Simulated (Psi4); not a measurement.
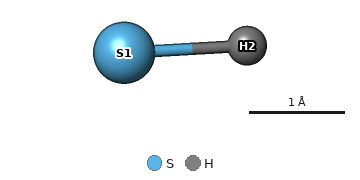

**Figure 1.** The structure as given in the input (ball-and-stick view, seen at a tilt; atoms are numbered from 1 in the order of the input). Bond lengths as drawn: H–S 1.34 Å.

**HS: single-point calculation (part 1 of 2)**

The run: single-point calculation of HS, multiplicity 2. Method and program: CCSD(T)/def2-TZVP, UHF (Psi4 1.11).

The geometry was optimised with hf/pcseg-1.

## The input (job.in)
```
memory 1.6 GB

molecule system {
  0 2
  S      0.568177    -0.185758     0.292191
  H     -0.573620     0.187538    -0.294990
  symmetry c1
}

set basis def2-TZVP
set reference uhf
set scf_type pk
set num_frozen_docc 5

e, wfn = energy("ccsd(t)", return_wfn=True)
print_variables()
```

Machine: 1 thread of Intel Xeon @ 2.90GHz (Ice Lake), 64 GiB of memory available, shared host.

Command:
```bash
psi4 job.in job.out -n 1
```

## Log
```
Psi4 1.11 release

  Memory set to   1.490 GiB by Python driver.

   => Loading Basis Set <=

    Name: DEF2-TZVP
    Role: ORBITAL
    Keyword: BASIS

         ---------------------------------------------------------
                                   SCF
                              UHF Reference
                        1 Threads,   1525 MiB Core
         ---------------------------------------------------------

  ==> Geometry <==

    Molecular point group: c1
    Full point group: C_inf_v

    Geometry (in Angstrom), charge = 0, multiplicity = 2:

       Center              X                  Y                   Z               Mass
    ------------   -----------------  -----------------  -----------------  -----------------
         S           -0.000000000000     0.000000000000     0.040860077672    31.972071174400
         H            0.000000000000    -0.000000000000    -1.296238205771     1.007825032230

  Running in c1 symmetry.

  Rotational constants: A = ************  B =      9.65080  C =      9.65080 [cm^-1]
  Rotational constants: A = ************  B = 289323.63252  C = 289323.63252 [MHz]
  Nuclear repulsion =    6.332246085095997

  Charge       = 0
  Multiplicity = 2
  Electrons    = 17
  Nalpha       = 9
  Nbeta        = 8

  ==> Algorithm <==

  SCF Algorithm Type is PK.
  DIIS enabled.
  MOM disabled.
  Fractional occupation disabled.
  Guess Type is SAD.
  Energy threshold   = 1.00e-08
  Density threshold  = 1.00e-08
  Integral threshold = 1.00e-12

  ==> Primary Basis <==

  Basis Set: DEF2-TZVP
    Blend: DEF2-TZVP
    Number of shells: 17
    Number of basis functions: 43
    Number of Cartesian functions: 48
    Spherical Harmonics?: true
    Max angular momentum: 3

  ==> Integral Setup <==

  Using in-core PK algorithm.
   Calculation information:
      Number of atoms:                   2
      Number of AO shells:              17
      Number of primitives:             33
      Number of atomic orbitals:        48
      Number of basis functions:        43

      Integral cutoff                 1.00e-12
      Number of threads:                 1

  Performing in-core PK
  Using 895862 doubles for integral storage.
  We computed 11781 shell quartets total.
  Whereas there are 11781 unique shell quartets.

  ==> DiskJK: Disk-Based J/K Matrices <==

    J tasked:                  Yes
    K tasked:                  Yes
    wK tasked:                  No
    Memory [MiB]:             1144
    Schwarz Cutoff:          1E-12

  Minimum eigenvalue in the overlap matrix is 1.8774640881E-02.
  Reciprocal condition number of the overlap matrix is 4.7861761051E-03.
    Using symmetric orthogonalization.

  ==> Pre-Iterations <==

  SCF Guess: Superposition of Atomic Densities via on-the-fly atomic UHF (no occupation information).

   -------------------------
    Irrep   Nso     Nmo
   -------------------------
     A         43      43
   -------------------------
    Total      43      43
   -------------------------

  ==> Iterations <==

                        Total Energy        Delta E     RMS |[F,P]|

   @UHF iter SAD:  -397.64354971742165   -3.97644e+02   0.00000e+00
   @UHF iter   1:  -398.07733356773883   -4.33784e-01   4.91409e-03 DIIS/ADIIS
   @UHF iter   2:  -398.09552072865728   -1.81872e-02   1.49133e-03 DIIS/ADIIS
   @UHF iter   3:  -398.09757503464886   -2.05431e-03   4.82606e-04 DIIS/ADIIS
   @UHF iter   4:  -398.09816024046023   -5.85206e-04   1.13942e-04 DIIS/ADIIS
   @UHF iter   5:  -398.09819831169386   -3.80712e-05   2.89183e-05 DIIS
   @UHF iter   6:  -398.09820111866964   -2.80698e-06   1.11941e-05 DIIS
   @UHF iter   7:  -398.09820158172369   -4.63054e-07   5.11633e-06 DIIS
   @UHF iter   8:  -398.09820171057140   -1.28848e-07   1.81066e-06 DIIS
   @UHF iter   9:  -398.09820172761204   -1.70406e-08   7.37379e-07 DIIS
   @UHF iter  10:  -398.09820173084870   -3.23666e-09   2.21719e-07 DIIS
   @UHF iter  11:  -398.09820173109966   -2.50964e-10   5.29118e-08 DIIS
   @UHF iter  12:  -398.09820173110944   -9.77707e-12   1.04517e-08 DIIS
   @UHF iter  13:  -398.09820173110955   -1.13687e-13   2.26230e-09 DIIS
  Energy and wave function converged.

  ==> Post-Iterations <==

   @Spin Contamination Metric:   1.382020875E-02
   @S^2 Expected:                7.500000000E-01
   @S^2 Observed:                7.638202087E-01
   @S   Expected:                5.000000000E-01
   @S   Observed:                5.000000000E-01

    Orbital Energies [Eh]
    ---------------------

    Alpha Occupied:

       1A    -91.985231     2A     -8.988771     3A     -6.684842
       4A     -6.666390     5A     -6.664911     6A     -0.987525
       7A     -0.552033     8A     -0.469661     9A     -0.400163

    Alpha Virtual:

      10A      0.136500    11A      0.296620    12A      0.385650
      13A      0.417113    14A      0.441286    15A      0.472329
      16A      0.502420    17A      0.505563    18A      0.511287
      19A      0.724314    20A      0.826800    21A      1.609323
      22A      1.635032    23A      1.678162    24A      1.724627
      25A      1.744003    26A      1.748148    27A      1.759260
      28A      1.901628    29A      1.903510    30A      1.907764
      31A      1.907942    32A      2.005029    33A      2.033744
      34A      2.082467    35A      2.114414    36A      2.433607
      37A      2.461153    38A      2.851124    39A      3.133156
      40A      9.463455    41A      9.496102    42A      9.552561
      43A     18.925248

    Beta Occupied:

       1A    -91.975254     2A     -8.978952     3A     -6.661238
       4A     -6.659478     5A     -6.643003     6A     -0.894662
       7A     -0.532761     8A     -0.379282

    Beta Virtual:

       9A      0.008849    10A      0.146746    11A      0.310988
      12A      0.423381    13A      0.450325    14A      0.459940
      15A      0.514593    16A      0.547391    17A      0.577805
      18A      0.580080    19A      0.746928    20A      0.843270
      21A      1.635990    22A      1.636164    23A      1.696942
      24A      1.757817    25A      1.762932    26A      1.776762
      27A      1.776786    28A      1.935010    29A      1.935322
      30A      1.953870    31A      1.953871    32A      2.010428
      33A      2.090464    34A      2.100865    35A      2.121066
      36A      2.454638    37A      2.462705    38A      2.852992
      39A      3.136854    40A      9.501021    41A      9.501894
      42A      9.557371    43A     18.939371

    Final Occupation by Irrep:
              A
    DOCC [     8 ]
    SOCC [     1 ]
    NA   [     9 ]
    NB   [     8 ]

  @UHF Final Energy:  -398.09820173110955

   => Energetics <=

    Nuclear Repulsion Energy =              6.3322460850959974
    One-Electron Energy =                -562.7367364356407506
    Two-Electron Energy =                 158.3062886194352075
    Total Energy =                       -398.0982017311094978

  UHF NO Occupations:
  HONO-2 :    7  A 1.9996279
  HONO-1 :    8  A 1.9937661
  HONO-0 :    9  A 1.0000000
  LUNO+0 :   10  A 0.0062339
  LUNO+1 :   11  A 0.0003721
  LUNO+2 :   12  A 0.0003187
  LUNO+3 :   13  A 0.0000046

Computation Completed

Properties will be evaluated at   0.000000,   0.000000,   0.000000 [a0]

Properties computed using the SCF density matrix

 Multipole Moments:

 ------------------------------------------------------------------------------------
     Multipole            Electronic (a.u.)      Nuclear  (a.u.)        Total (a.u.)
 ------------------------------------------------------------------------------------

 L = 1.  Multiply by 2.5417464519 to convert [e a0] to [Debye]
 Dipole X            :         -0.0000000            0.0000000           -0.0000000
 Dipole Y            :         -0.0000000           -0.0000000           -0.0000000
 Dipole Z            :          0.8506071           -1.2141055           -0.3634984
 Magnitude           :                                                    0.3634984

 ------------------------------------------------------------------------------------

	total time  =          1 seconds =       0.02 minutes
 MINTS: Wrapper to libmints.

   Calculation information:
      Number of threads:                 1
      Number of atoms:                   2
      Number of AO shells:              17
      Number of SO shells:              17
      Number of primitives:             33
      Number of atomic orbitals:        48
      Number of basis functions:        43

      Number of irreps:                  1
      Integral cutoff                 1.00e-12
      Number of functions per irrep: [  43 ]

 OEINTS: Overlap, kinetic, potential, dipole, and quadrupole integrals
         stored in file 35.

      Computing two-electron integrals...done
      Computed 73574 non-zero two-electron integrals.
        Stored in file 33.

	Wfn Parameters:
	--------------------
	Wavefunction         = CCSD_T
	Number of irreps     = 1
	Number of MOs        = 43
	Number of active MOs = 38
	AO-Basis             = NONE
	Semicanonical        = false
	Reference            = UHF
	Print Level          = 1

	IRREP	# MOs	# FZDC	# DOCC	# SOCC	# VIRT	# FZVR
	-----	-----	------	------	------	------	------
	 A	   43	    5	    3	    1	    34	    0
	Transforming integrals...
	IWL integrals will be deleted.
	(OO|OO)...
	Presorting SO-basis two-electron integrals.
	Sorting File: SO Ints (nn|nn) nbuckets = 1
	Constructing frozen core operators
	Starting AA/AB first half-transformation.
	Sorting AA/AB half-transformed integrals.
	Starting BB first half-transformation.
	Sorting BB half-transformed integrals.
	First half integral transformation complete.
	Starting AA second half-transformation.
	Starting AB second half-transformation.
	Starting BB second half-transformation.
	Two-electron integral transformation complete.
	(OO|OV)...
	Starting AA second half-transformation.
	Starting AB second half-transformation.
	Starting BB second half-transformation.
	Two-electron integral transformation complete.
	(OO|VV)...
	Starting AA second half-transformation.
	Starting AB second half-transformation.
	Starting BB second half-transformation.
	Two-electron integral transformation complete.
	(OV|OO)...
	Starting AA/AB first half-transformation.
	Sorting AA/AB half-transformed integrals.
	Starting BB first half-transformation.
	Sorting BB half-transformed integrals.
	First half integral transformation complete.
	Starting AA second half-transformation.
	Starting AB second half-transformation.
	Starting BB second half-transformation.
	Two-electron integral transformation complete.
	(OV|OV)...
	Starting AA second half-transformation.
	Starting AB second half-transformation.
	Starting BB second half-transformation.
	Two-electron integral transformation complete.
	(OV|VV)...
	Starting AA second half-transformation.
	Starting AB second half-transformation.
	Starting BB second half-transformation.
	Two-electron integral transformation complete.
	(VV|OO)...
	Starting AA/AB first half-transformation.
	Sorting AA/AB half-transformed integrals.
	Starting BB first half-transformation.
	Sorting BB half-transformed integrals.
	First half integral transformation complete.
	Starting AA second half-transformation.
	Starting AB second half-transformation.
	Starting BB second half-transformation.
	Two-electron integral transformation complete.
	(VV|OV)...
	Starting AA second half-transformation.
	Starting AB second half-transformation.
	Starting BB second half-transformation.
	Two-electron integral transformation complete.
	(VV|VV)...
	Starting AA second half-transformation.
	Starting AB second half-transformation.
	Starting BB second half-transformation.
	Two-electron integral transformation complete.
	Frozen core energy     =   -391.50185440096533

	Size of irrep 0 of <AB|CD> integrals:      0.315 (MW) /      2.518 (MB)
	Total:                                     0.315 (MW) /      2.518 (MB)
```

Run time: the Psi4 run behind this (2 atoms in its input) took 6 s (wall time) on one thread of Intel Xeon Platinum 8375C (Ice Lake). The machine was shared with other jobs.
